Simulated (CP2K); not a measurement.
**SnF4 (SMILES [F][Sn]([F])([F])[F]): AM1**

What is the vertical singlet–triplet gap of SnF4 at AM1? 

The results are computed with CP2K 2026.2.

12 further runs of the same task are left out: 6 that didn't finish, 6 set aside as unsound or not needed. Runs told in other sessions of the task aren't counted.

## Step 1: Starting point

SnF4: 5 atoms, total charge 0, spin state singlet. As SMILES, `[F][Sn]([F])([F])[F]`. The coordinates come from a PBE0-D4/def2-TZVP relaxation.

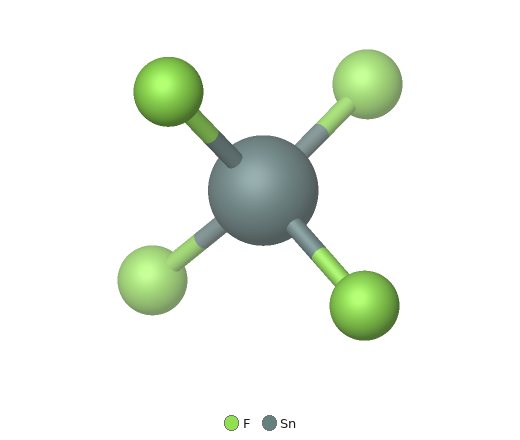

Viewed from a chosen angle; fluorine green, tin teal.

## Step 2: The energy at AM1

Contents of molecule.inp:

```
&GLOBAL
  PROJECT molecule
  RUN_TYPE ENERGY
  PRINT_LEVEL MEDIUM
&END
&FORCE_EVAL
  METHOD Quickstep
  &DFT
    CHARGE 0
    MULTIPLICITY 1
    &QS
      METHOD AM1
      EPS_DEFAULT 1.0E-10
      &SE
        &COULOMB
          CUTOFF [angstrom] 50
          RC_RANGE [angstrom] 0
        &END
        &EXCHANGE
          CUTOFF [angstrom] 50
          RC_RANGE [angstrom] 0
        &END
      &END
    &END
    &POISSON
      PERIODIC NONE
      POISSON_SOLVER ANALYTIC
    &END
    &SCF
      SCF_GUESS ATOMIC
      EPS_SCF 1.0E-07
      MAX_SCF 100
      ADDED_MOS 4
      &DIAGONALIZATION
        ALGORITHM STANDARD
      &END
      &MIXING
        METHOD DIRECT_P_MIXING
        ALPHA 0.4
      &END
    &END
    &PRINT
      &MOMENTS
        PERIODIC F
        REFERENCE COM
        MAX_MOMENT 1
      &END
      &MO ON
        ENERGIES T
        OCCUPATION_NUMBERS T
        NDIGITS 6
        &EACH
          QS_SCF 0
        &END
        ADD_LAST NUMERIC
      &END
      &HIRSHFELD OFF
      &END
    &END
  &END
  &SUBSYS
    &CELL
      ABC [angstrom] 19 18.6 19
      PERIODIC NONE
    &END
    &COORD
      F      9.436750     8.390500    10.988750
      Sn     9.316350     9.247200     9.323750
      F      8.021050    10.601900     9.410150
      F      8.828850     7.998100     8.011250
      F     10.978950     9.998100     8.884850
    &END
  &END
&END
```

The run is started by

```console
OMP_NUM_THREADS=1 cp2k.psmp -i molecule.inp -o molecule.out
```

Log:

```text
CP2K| version string:                                       CP2K version 2026.2
 CP2K| Input file name                                              molecule.inp

 GLOBAL| Basis set file name                                           BASIS_SET
 GLOBAL| Potential file name                                           POTENTIAL
 GLOBAL| Coordinate file name                                      __STD_INPUT__
 GLOBAL| Method name                                                        CP2K
 GLOBAL| Project name                                                   molecule
 GLOBAL| Run type                                                         ENERGY
 GLOBAL| FFT library                                                       FFTW3
 GLOBAL| Diagonalization library                                       ScaLAPACK
 GLOBAL| Global print level                                               MEDIUM
 GLOBAL| Total number of message passing processes                             1
 GLOBAL| Number of threads for this process                                    1
 GLOBAL| CPU model name                                                  UNKNOWN

 CELL| Volume [angstrom^3]:                                          6714.600000
 CELL| Vector a [angstrom]:      19.000     0.000     0.000   |a| =    19.000000
 CELL| Vector b [angstrom]:       0.000    18.600     0.000   |b| =    18.600000
 CELL| Vector c [angstrom]:       0.000     0.000    19.000   |c| =    19.000000
 CELL| Angle (b,c), alpha [degree]:                                    90.000000
 CELL| Angle (a,c), beta  [degree]:                                    90.000000
 CELL| Angle (a,b), gamma [degree]:                                    90.000000
 CELL| Numerically orthorhombic:                                             YES
 CELL| Periodicity                                                          NONE

 GENERATE|  Preliminary Number of Bonds generated:                             0
 GENERATE|  Achieved consistency in connectivity generation.

                                   2008 - 2015

 SEMIEMPIRICAL|                             Coulomb Integral cutoff/taper values
 SEMIEMPIRICAL| Cutoff [a.u.]                                             94.486
 SEMIEMPIRICAL| Taper  [a.u.]                                             94.486
 SEMIEMPIRICAL| Range  [a.u.]                                              0.000

 SEMIEMPIRICAL|                            Exchange Integral cutoff/taper values
 SEMIEMPIRICAL| Cutoff [a.u.]                                             94.486
 SEMIEMPIRICAL| Taper  [a.u.]                                             94.486
 SEMIEMPIRICAL| Range  [a.u.]                                              0.000

 ATOMIC KIND INFORMATION

  1. Atomic kind: F                                     Number of atoms:       4

     Orbital Basis Set                                           Fluorine_STO-6G

       Number of orbital shell sets:                                           2
       Number of orbital shells:                                               2
       Number of primitive Cartesian functions:                               12
       Number of Cartesian basis functions:                                    4
       Number of spherical basis functions:                                    4
       Norm type:                                                              2

     AE Potential information for                                       Fluorine
       Gaussian exponent of the core charge distribution:               3.858025
       Electronic configuration (s p d ...):                       2   5   0   0

  2. Atomic kind: Sn                                    Number of atoms:       1

     Orbital Basis Set                                                Tin_STO-6G

       Number of orbital shell sets:                                           2
       Number of orbital shells:                                               2
       Number of primitive Cartesian functions:                               12
       Number of Cartesian basis functions:                                    4
       Number of spherical basis functions:                                    4
       Norm type:                                                              2

     AE Potential information for                                            Tin
       Gaussian exponent of the core charge distribution:               1.005986
       Electronic configuration (s p d ...):                       2   2   0   0

 MOLECULE KIND INFORMATION

 All atoms are their own molecule, skipping detailed information

 TOTAL NUMBERS AND MAXIMUM NUMBERS

  Total number of            - Atomic kinds:                                   2
                             - Atoms:                                          5
                             - Shell sets:                                    10
                             - Shells:                                        10
                             - Primitive Cartesian functions:                 60
                             - Cartesian basis functions:                     20
                             - Spherical basis functions:                     20

  Maximum angular momentum of the orbital basis functions:                     1

 MODULE QUICKSTEP: ATOMIC COORDINATES IN ANGSTROM

   Atom Kind Element         X             Y             Z       Z(eff)     Mass
      1    1 F     9      9.436750      8.390500     10.988750   7.0000  18.9984
      2    2 Sn   50      9.316350      9.247200      9.323750   4.0000 118.7100
      3    1 F     9      8.021050     10.601900      9.410150   7.0000  18.9984
      4    1 F     9      8.828850      7.998100      8.011250   7.0000  18.9984
      5    1 F     9     10.978950      9.998100      8.884850   7.0000  18.9984

 SCF PARAMETERS         Density guess:                                    ATOMIC
                        --------------------------------------------------------
                        max_scf:                                             100
                        max_scf_history:                                       0
                        max_diis:                                              4
                        --------------------------------------------------------
                        eps_scf:                                        1.00E-07
                        eps_scf_history:                                0.00E+00
                        eps_diis:                                       1.00E-01
                        eps_eigval:                                     1.00E-05
                        --------------------------------------------------------
                        level_shift [a.u.]:                             0.000000
                        added MOs                                         4    0
                        --------------------------------------------------------
                        Mixing method:                           DIRECT_P_MIXING
                        --------------------------------------------------------
                        No outer SCF

 PW_GRID| Information for grid number                                          1
 PW_GRID| Cutoff [a.u.]                                                      1.0
 PW_GRID| spherical cutoff:                                                   NO
 PW_GRID|   Bounds   1             -9       8                Points:          18
 PW_GRID|   Bounds   2             -7       7                Points:          15
 PW_GRID|   Bounds   3             -9       8                Points:          18
 PW_GRID| Volume element (a.u.^3)   9.324         Volume (a.u.^3)     45312.3674
 PW_GRID| Grid span                                                    FULLSPACE

 POISSON| Solver                                                        ANALYTIC
 POISSON| Periodicity                                                       NONE

 Extrapolation method: initial_guess

 Number of electrons:                                                         32
 Number of occupied orbitals:                                                 16
 Number of molecular orbitals:                                                20

 Number of orbital functions:                                                 20
 Number of independent orbital functions:                                     20

 SCF WAVEFUNCTION OPTIMIZATION

  Step     Update method      Time    Convergence         Total energy    Change
  ------------------------------------------------------------------------------
     1 P_Mix/Diag. 0.40E+00    0.0     0.75041549       -70.6532384183 -7.07E+01
     2 P_Mix/Diag. 0.40E+00    0.0     0.39965238       -72.0118368797 -1.36E+00
     3 P_Mix/Diag. 0.40E+00    0.0     0.20474516       -72.8829606018 -8.71E-01
     4 P_Mix/Diag. 0.40E+00    0.0     0.11473300       -73.4346691762 -5.52E-01
     5 P_Mix/Diag. 0.40E+00    0.0     0.08407179       -73.7800980984 -3.45E-01
     6 DIIS/Diag.  0.91E-02    0.0     0.16527256       -73.9943906437 -2.14E-01
     7 P_Mix/Diag. 0.40E+00    0.0     0.00530095       -74.3333637288 -3.39E-01
     8 DIIS/Diag.  0.13E-03    0.0     0.00329122       -74.3333712241 -7.50E-06
     9 DIIS/Diag.  0.29E-03    0.0     0.00126825       -74.3333848670 -1.36E-05
    10 DIIS/Diag.  0.22E-04    0.0     0.00012812       -74.3333857097 -8.43E-07
    11 DIIS/Diag.  0.24E-04    0.0     0.00053053       -74.3333857093  4.33E-10
    12 DIIS/Diag.  0.98E-04    0.0     0.00042310       -74.3333856140  9.53E-08
    13 DIIS/Diag.  0.46E-06    0.0     0.00000164       -74.3333857162 -1.02E-07
    14 DIIS/Diag.  0.15E-06    0.0     0.00000022       -74.3333857162 -2.79E-12
    15 DIIS/Diag.  0.11E-06    0.0     0.00000059       -74.3333857162 -1.71E-13
    16 DIIS/Diag.  0.32E-07    0.0     0.00000003       -74.3333857162 -2.13E-13

  *** SCF run converged in    16 steps ***

  Core-core repulsion energy [eV]:                           2086.01794927446053
  Core Hamiltonian energy [eV]:                             -3488.94403017812920
  Two-electron integral energy [eV]:                        -1239.57642235588401
  Electronic energy [eV]:                                   -4108.73224135607143

  Total energy [eV]:                                        -2022.71429208161044

  Atomic reference energy [eV]:                              2016.25856553475001
  Heat of formation [kcal/mol]:                              -148.87260261868516

 MO| EIGENVALUES AND OCCUPATION NUMBERS
 MO|
 MO|  Index      Eigenvalue [a.u.]        Eigenvalue [eV]             Occupation
 MO|      1              -1.743872             -47.453182               2.000000
 MO|      2              -1.743805             -47.451359               2.000000
 MO|      3              -1.743790             -47.450943               2.000000
 MO|      4              -1.681295             -45.750377               2.000000
 MO|      5              -0.693915             -18.882384               2.000000
 MO|      6              -0.584824             -15.913858               2.000000
 MO|      7              -0.584822             -15.913811               2.000000
 MO|      8              -0.584818             -15.913694               2.000000
 MO|      9              -0.531063             -14.450962               2.000000
 MO|     10              -0.531061             -14.450916               2.000000
 MO|     11              -0.530804             -14.443899               2.000000
 MO|     12              -0.530802             -14.443845               2.000000
 MO|     13              -0.530797             -14.443720               2.000000
 MO|     14              -0.515766             -14.034707               2.000000
 MO|     15              -0.515761             -14.034564               2.000000
 MO|     16              -0.515758             -14.034491               2.000000
 MO|     17              -0.073196              -1.991765               0.000000
 MO|     18               0.044706               1.216524               0.000000
 MO|     19               0.044713               1.216709               0.000000
 MO|     20               0.044772               1.218319               0.000000
 MO| Sum:                                                              32.000000
 MO| E(Fermi):           -0.515758 a.u.        -14.034491 eV
 MO| Band gap:            0.442562 a.u.         12.042726 eV

 POPULATION ANALYSIS

  # Atom   Element   Kind        Atomic population                    Net charge
       1      F         1                 7.465866                     -0.465866
       3      F         1                 7.465864                     -0.465864
       4      F         1                 7.465868                     -0.465868
       5      F         1                 7.465865                     -0.465865
       2      Sn        2                 2.136537                      1.863463
 # Total charge                          32.000000                     -0.000000

 SE_DIPOLE| Dipole type                                             non-periodic
 SE_DIPOLE| Moment [a.u.]           0.00021375      -0.00020645       0.00000181
 SE_DIPOLE| Moment [Debye]          0.00054331      -0.00052474       0.00000461
 SE_DIPOLE| Derivative [a.u.]       0.00000000       0.00000000       0.00000000

 ENERGY| Total FORCE_EVAL ( QS ) energy [hartree]            -74.333385716223276

 MEMORY| Estimated peak process memory [MiB]                                 138

 -------------------------------------------------------------------------------
 ----                             MULTIGRID INFO                            ----
 -------------------------------------------------------------------------------
 total grid count     :           600              cutoff [a.u.]            1.00

 -------------------------------------------------------------------------------
 -                                                                             -
 -                                T I M I N G                                  -
 -                                                                             -
 -------------------------------------------------------------------------------
 SUBROUTINE                       CALLS  ASD         SELF TIME        TOTAL TIME
                                MAXIMUM       AVERAGE  MAXIMUM  AVERAGE  MAXIMUM
 CP2K                                 1  1.0    0.003    0.003    0.029    0.029
 qs_energies                          1  2.0    0.000    0.000    0.022    0.022
 scf_env_do_scf                       1  3.0    0.000    0.000    0.020    0.020
 scf_env_do_scf_inner_loop           16  4.0    0.001    0.001    0.020    0.020
 qs_scf_new_mos                      16  5.0    0.000    0.000    0.015    0.015
 calculate_dm_sparse                 16  6.0    0.000    0.000    0.009    0.009
 cp_dbcsr_plus_fm_fm_t               16  7.0    0.000    0.000    0.009    0.009
 dbcsr_multiply_generic              16  8.0    0.000    0.000    0.007    0.007
 qs_ks_update_qs_env                 16  5.0    0.000    0.000    0.004    0.004
 rebuild_ks_matrix                   16  6.0    0.000    0.000    0.004    0.004
 build_se_fock_matrix                16  7.0    0.000    0.000    0.004    0.004
 make_m2s                            32  9.0    0.000    0.000    0.004    0.004
 qs_init_subsys                       1  2.0    0.001    0.001    0.003    0.003
 build_fock_matrix_coulomb           16  8.0    0.000    0.000    0.003    0.003
 dbcsr_finalize                     285 10.2    0.001    0.001    0.002    0.002
 -------------------------------------------------------------------------------

 -------------------------------------------------------------------------------
```

It took 0.26 s on 1 thread of Arm Neoverse V1, shared host.

(Part 1 of 2 ends here.)
